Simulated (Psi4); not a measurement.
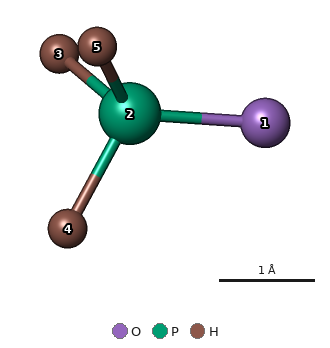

*The structure (ball-and-stick view, seen at a tilt; atoms are numbered from 1 in the order of the input).*

Bond lengths as drawn: H–P 1.39 Å and O–P 1.45 Å.

Single-point calculation, with input and output: PH3O

The run: single-point calculation of PH3O. Method and program: CCSD(T)/6-311G**, RHF, DKH3 (Psi4 1.11).

The geometry comes from this level: GFN2-xTB.

Input file (h3op.json)
```
{
  "schema_name": "qcschema_input",
  "schema_version": 1,
  "molecule": {
    "schema_name": "qcschema_molecule",
    "schema_version": 2,
    "symbols": ["O", "P", "H", "H", "H"],
    "geometry": [-2.61152592, -0.62034039, 1.00712954, -0.11056788, -0.02768449, 0.04257553, 1.52512237, 1.0674307, 1.77520872, 1.25413564, -2.075524, -0.85961752, -0.05716422, 1.65611818, -1.96529627],
    "molecular_charge": 0,
    "molecular_multiplicity": 1
  },
  "driver": "energy",
  "model": {
    "method": "ccsd(t)",
    "basis": "6-311G**"
  },
  "keywords": {
    "reference": "rhf",
    "scf_type": "df",
    "cc_type": "df",
    "level_shift": 5.0,
    "maxiter": 60,
    "relativistic": "dkh",
    "dkh_order": 3
  }
}
```

Machine: 1 thread of Intel Xeon @ 2.90GHz (Ice Lake), 64 GiB of memory available, shared host.

Run as:
```bash
psi4 --qcschema h3op.json -n 1 --memory 1600MB
```

Output
```
Psi4 1.11 release

Relativistic analytic gradients are not implemented yet, re-routing to finite differences.
    For method 'CCSD(T)', SCF Algorithm Type (re)set to DISK_DF.

   => Loading Basis Set <=

    Name: 6-311G**
    Role: ORBITAL
    Keyword: BASIS

         ---------------------------------------------------------
                                   SCF
                              RHF Reference
                        1 Threads,   1525 MiB Core
         ---------------------------------------------------------

  ==> Geometry <==

    Molecular point group: c1
    Full point group: C1

    Geometry (in Bohr), charge = 0, multiplicity = 1:

       Center              X                  Y                   Z               Mass
    ------------   -----------------  -----------------  -----------------  -----------------
         O           -1.762343766417    -0.417774820515     0.679683016319    15.994914619570
         P            0.738614273583     0.174881079485    -0.284870993681    30.973761998420
         H            2.374304523583     1.269996269485     1.447762196319     1.007825032230
         H            2.103317793583    -1.872958430515    -1.187064043681     1.007825032230
         H            0.792017933583     1.858683749485    -2.292742793681     1.007825032230

  Running in c1 symmetry.

  Rotational constants: A =      3.54125  B =      0.60231  C =      0.60213 [cm^-1]
  Rotational constants: A = 106164.02454  B =  18056.87787  C =  18051.37449 [MHz]
  Nuclear repulsion =   66.903001442541282

  Charge       = 0
  Multiplicity = 1
  Electrons    = 26
  Nalpha       = 13
  Nbeta        = 13

  ==> Algorithm <==

  SCF Algorithm Type is DISK_DF.
  DIIS enabled.
  MOM disabled.
  Fractional occupation disabled.
  Guess Type is SAD.
  Energy threshold   = 1.00e-08
  Density threshold  = 1.00e-08
  Integral threshold = 1.00e-12

  ==> Primary Basis <==

  Basis Set: 6-311G**
    Blend: 6-311G**
    Number of shells: 32
    Number of basis functions: 62
    Number of Cartesian functions: 64
    Spherical Harmonics?: true
    Max angular momentum: 2

   => Loading Basis Set <=

    Name: (6-311G** AUX)
    Role: JKFIT
    Keyword: DF_BASIS_SCF

   => Loading Basis Set <=

    Name: (6-311G** AUX)
    Role: DECON
    Keyword: BASIS_RELATIVISTIC

  ==> Integral Setup <==

  ==> DiskDFJK: Density-Fitted J/K Matrices <==

    J tasked:                  Yes
    K tasked:                  Yes
    wK tasked:                  No
    Integrals threads:           1
    Memory [MiB]:             1144
    Algorithm:                Core
    Integral Cache:           SAVE
    Schwarz Cutoff:          1E-12
    Fitting Condition:       1E-10

   => Auxiliary Basis Set <=

  Basis Set: (6-311G** AUX)
    Blend: CC-PVTZ-JKFIT
    Number of shells: 92
    Number of basis functions: 290
    Number of Cartesian functions: 346
    Spherical Harmonics?: true
    Max angular momentum: 4

    Computing 3-order Douglas-Kroll-Hess integrals.
    Adding Douglas-Kroll-Hess corrections to the potential integrals.
  Minimum eigenvalue in the overlap matrix is 1.1556629666E-02.
  Reciprocal condition number of the overlap matrix is 2.3490464171E-03.
    Using symmetric orthogonalization.

  ==> Pre-Iterations <==

  SCF Guess: Superposition of Atomic Densities via on-the-fly atomic UHF (no occupation information).

   -------------------------
    Irrep   Nso     Nmo
   -------------------------
     A         62      62
   -------------------------
    Total      62      62
   -------------------------

  ==> Iterations <==

                           Total Energy        Delta E     RMS |[F,P]|

   @DF-RHF iter SAD:  -417.78687637397832   -4.17787e+02   0.00000e+00
   @DF-RHF iter   1:  -417.98904845330759   -2.02172e-01   9.40593e-03 ADIIS/DIIS
   @DF-RHF iter   2:  -418.06094575860402   -7.18973e-02   7.44234e-03 ADIIS/DIIS
   @DF-RHF iter   3:  -418.13731204589595   -7.63663e-02   8.04727e-04 ADIIS/DIIS
   @DF-RHF iter   4:  -418.13882583065640   -1.51378e-03   1.63901e-04 ADIIS/DIIS
   @DF-RHF iter   5:  -418.13894292212024   -1.17091e-04   2.69634e-05 DIIS
   @DF-RHF iter   6:  -418.13894635496519   -3.43284e-06   7.01228e-06 DIIS
   @DF-RHF iter   7:  -418.13894662681753   -2.71852e-07   2.37228e-06 DIIS
   @DF-RHF iter   8:  -418.13894665987272   -3.30552e-08   5.37341e-07 DIIS
   @DF-RHF iter   9:  -418.13894666126475   -1.39204e-09   8.25671e-08 DIIS
   @DF-RHF iter  10:  -418.13894666129499   -3.02407e-11   9.86399e-09 DIIS
  Energy and wave function converged.

  ==> Post-Iterations <==

    Orbital Energies [Eh]
    ---------------------

    Doubly Occupied:

       1A    -80.201600     2A    -20.503334     3A     -7.601431
       4A     -5.461741     5A     -5.461085     6A     -5.461080
       7A     -1.311615     8A     -0.869214     9A     -0.619084
      10A     -0.618681    11A     -0.558200    12A     -0.440104
      13A     -0.439987

    Virtual:

      14A      0.130121    15A      0.133420    16A      0.180456
      17A      0.180859    18A      0.245887    19A      0.245940
      20A      0.453201    21A      0.462986    22A      0.472694
      23A      0.473199    24A      0.717854    25A      0.807336
      26A      0.807774    27A      1.030604    28A      1.114756
      29A      1.115103    30A      1.170434    31A      1.170664
      32A      1.420209    33A      1.493612    34A      1.530213
      35A      1.538518    36A      1.538768    37A      1.725340
      38A      1.729663    39A      1.729766    40A      1.926408
      41A      1.926944    42A      2.085285    43A      2.202682
      44A      2.453683    45A      2.454567    46A      2.826430
      47A      2.826526    48A      2.900954    49A      3.272127
      50A      3.272212    51A      3.442284    52A      3.442445
      53A      3.969964    54A      5.438794    55A      5.439054
      56A      5.677138    57A      7.566876    58A     14.678680
      59A     14.679200    60A     14.890989    61A     50.759171
      62A    158.180944

    Final Occupation by Irrep:
              A
    DOCC [    13 ]
    NA   [    13 ]
    NB   [    13 ]

  @DF-RHF Final Energy:  -418.13894666129499

   => Energetics <=

    Nuclear Repulsion Energy =             66.9030014425412816
    One-Electron Energy =                -710.9895809164244156
    Two-Electron Energy =                 225.9476328125881821
    Total Energy =                       -418.1389466612949946

Computation Completed

Properties will be evaluated at   0.000000,   0.000000,   0.000000 [a0]

Properties computed using the SCF density matrix

 Multipole Moments:

 ------------------------------------------------------------------------------------
     Multipole            Electronic (a.u.)      Nuclear  (a.u.)        Total (a.u.)
 ------------------------------------------------------------------------------------

 L = 1.  Multiply by 2.5417464519 to convert [e a0] to [Debye]
 Dipole X            :         -0.6621678            2.2501042            1.5879365
 Dipole Y            :         -0.1619972            0.5367392            0.3747420
 Dipole Z            :          0.2550573           -0.8676454           -0.6125881
 Magnitude           :                                                    1.7427673

 ------------------------------------------------------------------------------------

	total time  =          0 seconds =       0.00 minutes
  Constructing Basis Sets for FNOCC...

   => Loading Basis Set <=

    Name: (6-311G** AUX)
    Role: JKFIT
    Keyword: DF_BASIS_SCF

   => Loading Basis Set <=

    Name: (6-311G** AUX)
    Role: RIFIT
    Keyword: DF_BASIS_CC

   => Loading Basis Set <=

    Name: (6-311G** AUX)
    Role: DECON
    Keyword: BASIS_RELATIVISTIC

        *******************************************************
        *                                                     *
        *                       DF-CCSD                       *
        *                 Density-fitted CCSD                 *
        *                                                     *
        *                                                     *
        *******************************************************

  ==> 3-index integrals <==

 => Primary Basis Set <=

  Basis Set: 6-311G**
    Blend: 6-311G**
    Number of shells: 32
    Number of basis functions: 62
    Number of Cartesian functions: 64
    Spherical Harmonics?: true
    Max angular momentum: 2

 => Auxiliary Basis Set <=

  Basis Set: (6-311G** AUX)
    Blend: CC-PVTZ-RI
    Number of shells: 85
    Number of basis functions: 293
    Number of Cartesian functions: 362
    Spherical Harmonics?: true
    Max angular momentum: 4

  DFTensor Memory: Qso construction needs 0.017 GiB; user supplied 1.416 GiB.
    Number of auxiliary functions:         293

  ==> Memory <==

        Total memory available:              1.490 [GiB]
        CCSD memory requirements:            0.025 [GiB]
            3-index integrals:               0.007 [GiB]
            CCSD intermediates:              0.018 [GiB]
        (T) algorithm:                       0.007 [GiB] (low-memory)

  ==> Input parameters <==

        Freeze core orbitals?                  no
        Use frozen natural orbitals?           no
        r_convergence:                  1.000e-07
        e_convergence:                  1.000e-06
        Number of DIIS vectors:                 8
        Number of frozen core orbitals:         0
        Number of active occupied orbitals:    13
        Number of active virtual orbitals:     49
        Number of frozen virtual orbitals:      0

  Begin singles and doubles coupled cluster iterations

   Iter  DIIS          Energy       d(Energy)          |d(T)|     time
      0   0 1   -0.4763654643   -0.4763654643    0.2833209556        0
      1   1 1   -0.4811684517   -0.0048029874    0.0663316525        0
      2   2 1   -0.4935205689   -0.0123521173    0.0238019935        0
      3   3 1   -0.4955673312   -0.0020467623    0.0119288663        0
      4   4 1   -0.4952338095    0.0003335216    0.0022964119        0
      5   5 1   -0.4952853881   -0.0000515785    0.0009869196        1
      6   6 1   -0.4952974034   -0.0000120154    0.0002573079        0
      7   7 1   -0.4952900669    0.0000073365    0.0000859287        0
      8   8 1   -0.4952892892    0.0000007777    0.0000267089        0
      9   8 2   -0.4952896681   -0.0000003789    0.0000082796        0
     10   8 3   -0.4952892958    0.0000003723    0.0000030145        1
     11   8 4   -0.4952894147   -0.0000001189    0.0000010400        0
     12   8 5   -0.4952893839    0.0000000309    0.0000002843        0
     13   8 6   -0.4952893947   -0.0000000108    0.0000001283        0
     14   8 7   -0.4952893979   -0.0000000033    0.0000000335        1

  CCSD iterations converged!

        T1 diagnostic:                        0.011408926777
        D1 diagnostic:                        0.036611001557

        OS MP2 correlation energy:           -0.362226358516
        SS MP2 correlation energy:           -0.114139105758
        MP2 correlation energy:              -0.476365464274
      * MP2 total energy:                  -418.615312125569

        OS CCSD correlation energy:          -0.391191756384
        SS CCSD correlation energy:          -0.104097641565
        CCSD correlation energy:             -0.495289397949
      * CCSD total energy:                 -418.634236059244

  Total time for CCSD iterations:       2.55 s (user)
                                        0.35 s (system)
                                           3 s (total)

  Time per iteration:                   0.18 s (user)
                                        0.02 s (system)
                                        0.21 s (total)

	total time  =          4 seconds =       0.07 minutes

        *******************************************************
        *                                                     *
        *                      CCSD(T)                        *
        *                                                     *
        *******************************************************

        Using low-memory algorithm.

        num_threads:                      1
        available memory:        1525.88 mb
        memory requirements:        7.10 mb

        Number of abc combinations: 20825

        Computing (T) correction...

        % complete  total time
              10.0         0 s
              20.0         0 s
              30.0         0 s
              40.0         0 s
              50.0         1 s
              60.0         1 s
              70.0         1 s
              80.0         1 s
              90.0         1 s

        (T) energy                            -0.011422745812

        CCSD(T) correlation energy            -0.506712143761
      * CCSD(T) total energy                -418.645658805056

	total time  =          2 seconds =       0.03 minutes

	total time  =          2 seconds =       0.03 minutes

    Psi4 run time: 0:00:06.09
```

File result.json
```
{
 "driver": "energy",
 "model": {
  "method": "ccsd(t)",
  "basis": "6-311G**"
 },
 "success": true,
 "return_result": -418.6456588050555,
 "properties": {
  "calcinfo_nbasis": 62,
  "calcinfo_nmo": 62,
  "calcinfo_nalpha": 13,
  "calcinfo_nbeta": 13,
  "calcinfo_natom": 5,
  "nuclear_repulsion_energy": 66.90300144254128,
  "return_energy": -418.6456588050555,
  "scf_one_electron_energy": -710.9895809164244,
  "scf_two_electron_energy": 225.94763281258818,
  "scf_dipole_moment": [1.5879364681101882, 0.37474202935943735, -0.6125881070956296],
  "scf_total_energy": -418.138946661295,
  "scf_iterations": 10,
  "mp2_same_spin_correlation_energy": -0.11413910575823123,
  "mp2_opposite_spin_correlation_energy": -0.362226358515696,
  "mp2_singles_energy": 0.0,
  "mp2_doubles_energy": -0.47636546427392723,
  "mp2_correlation_energy": -0.47636546427392723,
  "mp2_total_energy": -418.61531212556895,
  "ccsd_same_spin_correlation_energy": -0.10409764156462559,
  "ccsd_opposite_spin_correlation_energy": -0.39119175638405407,
  "ccsd_singles_energy": 0.0,
  "ccsd_doubles_energy": -0.49528939794867965,
  "ccsd_correlation_energy": -0.49528939794867965,
  "ccsd_total_energy": -418.6342360592437,
  "ccsd_iterations": 15,
  "ccsd_prt_pr_correlation_energy": -0.5067121437605125,
  "ccsd_prt_pr_total_energy": -418.6456588050555
 }
}
```

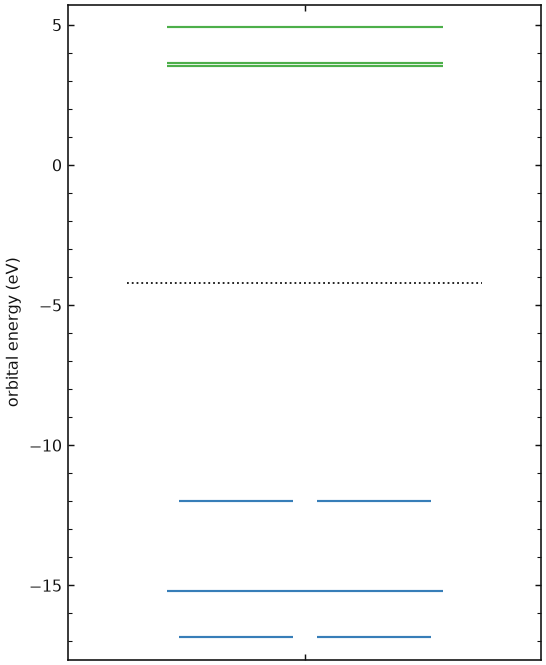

*Orbital energies near the frontier (SCF reference); the dotted line parts filled from empty levels, and levels within 0.02 eV of each other stand side by side.*

Highest filled −11.97 eV, lowest empty 3.54 eV, 15.51 eV apart.

Key numbers

```json
{"quantity": "outcome", "value": "converged"}
{"quantity": "total energy", "value": "−418.645659 hartree"}
{"quantity": "SCF energy", "value": "−418.138947 hartree"}
{"quantity": "MP2 energy", "value": "−418.615312 hartree"}
{"quantity": "CCSD energy", "value": "−418.634236 hartree"}
{"quantity": "correlation energy", "value": "−0.506712 hartree"}
{"quantity": "(T) correction", "value": "−0.011423 hartree"}
{"quantity": "basis functions", "value": "62"}
{"quantity": "T1 diagnostic", "value": "0.011"}
{"quantity": "HOMO of the SCF reference", "value": "−11.97 eV"}
{"quantity": "LUMO of the SCF reference", "value": "3.54 eV"}
{"quantity": "wall time", "value": "7.2 s"}
{"quantity": "peak memory", "value": "0.22 GiB"}
```

Settings chosen away from the usual ones: level_shift set to 5.0.
